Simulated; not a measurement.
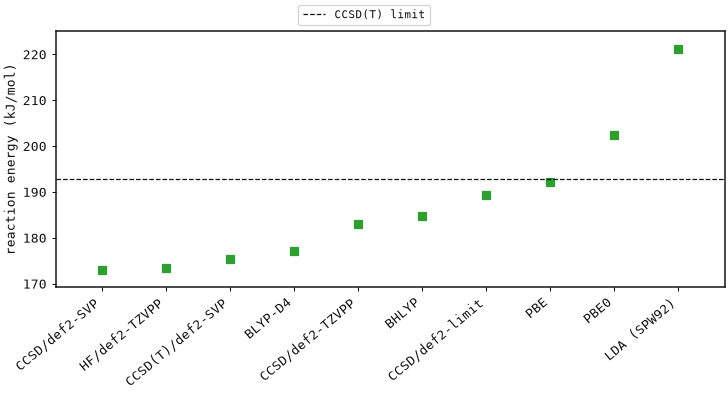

Electronic reaction energy of C₂H₉FSi₂ (C[SiH](C)[SiH2]F) → C₂H₈Si (C[SiH2]C) + SiHF (F[SiH]) [singlet] (SMILES in brackets) at several levels (functionals in def2-TZVPP unless a basis is named), isolated molecules at PBE0-D4 triple-zeta geometries, minima by their frequencies, no zero-point or thermal terms. The line is frozen-core CCSD(T) at the basis limit (MP2 extrapolated from triple and quadruple zeta, plus CCSD(T) less MP2 in a smaller set). No dispersion term is added to BHLYP, PBE and PBE0. The distance of CCSD/def2-SVP, CCSD(T)/def2-SVP and CCSD/def2-TZVPP to the limit includes basis error. The limit lies 6.3 kJ/mol from CCSD(T)/def2-TZVPP, so the line itself is uncertain by a part of that.

### Which level comes closest to the line (CCSD(T) limit), and which misses most?

Closest PBE (192.1 kJ/mol), against 192.9 kJ/mol; farthest LDA (SPW92) (221.2 kJ/mol).

### Give the values.

```tsv
level	kJ/mol	less CCSD(T) limit
CCSD/def2-SVP	173.1	−19.8
HF/def2-TZVPP	173.5	−19.4
CCSD(T)/def2-SVP	175.5	−17.4
BLYP-D4	177.3	−15.6
CCSD/def2-TZVPP	183.1	−9.8
BHLYP	184.7	−8.1
CCSD/def2-limit	189.4	−3.5
PBE	192.1	−0.8
PBE0	202.4	9.5
LDA (SPW92)	221.2	28.4
CCSD(T) limit	192.9	0.0
```

Note: one conformer of each flexible molecule.
